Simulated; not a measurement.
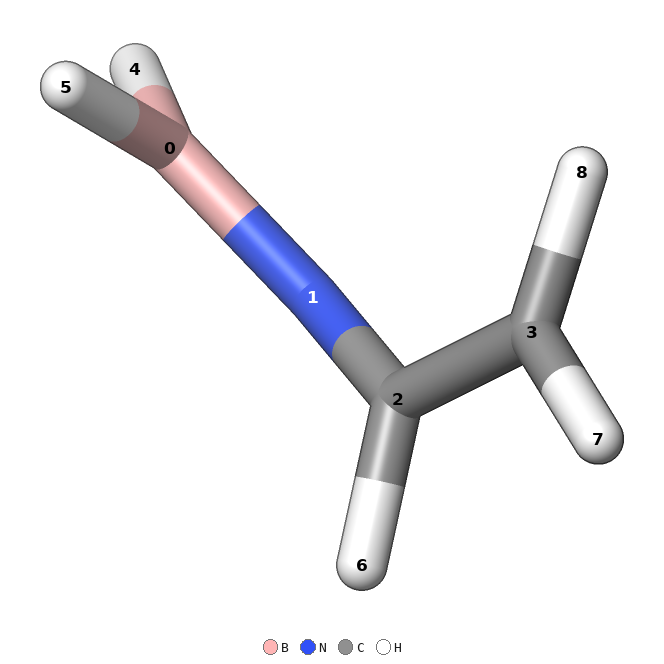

Starting geometry of the run. Atoms are numbered from 0, in the order of the input.

Input:

```yaml
crystal:
  periodic: [false, false, false]
  atoms:
    - {symbol: B, position_ang: [-0.044583, 1.182961, -1.363094]}
    - {symbol: N, position_ang: [0.697913, 0.402119, -0.517583]}
    - {symbol: C, position_ang: [0.467448, -0.673153, 0.253149]}
    - {symbol: C, position_ang: [-0.261328, -0.777669, 1.419479]}
    - {symbol: H, position_ang: [0.428837, 2.217481, -1.858953]}
    - {symbol: H, position_ang: [-1.212214, 0.889414, -1.693395]}
    - {symbol: H, position_ang: [0.994898, -1.609768, -0.060305]}
    - {symbol: H, position_ang: [-0.278579, -1.723599, 1.983010]}
    - {symbol: H, position_ang: [-0.792395, 0.092215, 1.837692]}
basis:
  gaussian: {orbitals: def2-TZVPD}
total_charge: -1
hamiltonian: {xc: pbe0, dispersion: d4}
relax: {f_tol: 0.005, max_steps: 200}
```

It was started with:

```sh
dft run in.yaml --threads 2 --pin off --events-out ev --progress --plain --max-ram 4352MiB
```

Result (its end):

```
mean field -4318.16144245 eV, -158.6895060553 hartree, gradient 1.4e-5 eV, S^2 0.000000; 1 other end points of the search recorded, 0 dependent functions left out
the calculation of the forces begins
reference -4318.16148678 eV, -158.6895076840 hartree; 15, 15 occupied and 178, 178 virtual orbitals, 947 factors
Total energy: -4318.30173552 eV, -158.6946617302 hartree
Atom 0 at    -0.041164     1.157237    -1.312353 Å, force    -0.002417     0.002181    -0.001987 eV/Å
Atom 1 at     0.763029     0.395983    -0.521403 Å, force    -0.000115    -0.001875     0.002752 eV/Å
Atom 2 at     0.490927    -0.668041     0.241889 Å, force     0.000025    -0.000254    -0.003907 eV/Å
Atom 3 at    -0.267094    -0.751028     1.365825 Å, force    -0.001114    -0.000091     0.001750 eV/Å
Atom 4 at     0.383343     2.173778    -1.848086 Å, force    -0.000704    -0.002185     0.001116 eV/Å
Atom 5 at    -1.211690     0.858535    -1.552244 Å, force     0.002737     0.000414     0.000624 eV/Å
Atom 6 at     1.007449    -1.599011    -0.044504 Å, force     0.000919     0.000725     0.000185 eV/Å
Atom 7 at    -0.331025    -1.683576     1.917899 Å, force     0.000072     0.000794    -0.000354 eV/Å
Atom 8 at    -0.793778     0.116123     1.752978 Å, force     0.000597     0.000292    -0.000178 eV/Å
Dipole moment:     0.012113    -0.458272     0.369270 e Å
```

The PBE0-D4/def2-TZVPD run behind this (9 atoms in its input) took 29 s of wall time on 2 threads of Intel Xeon Platinum 8488C. The host was shared, and the program was a development build.
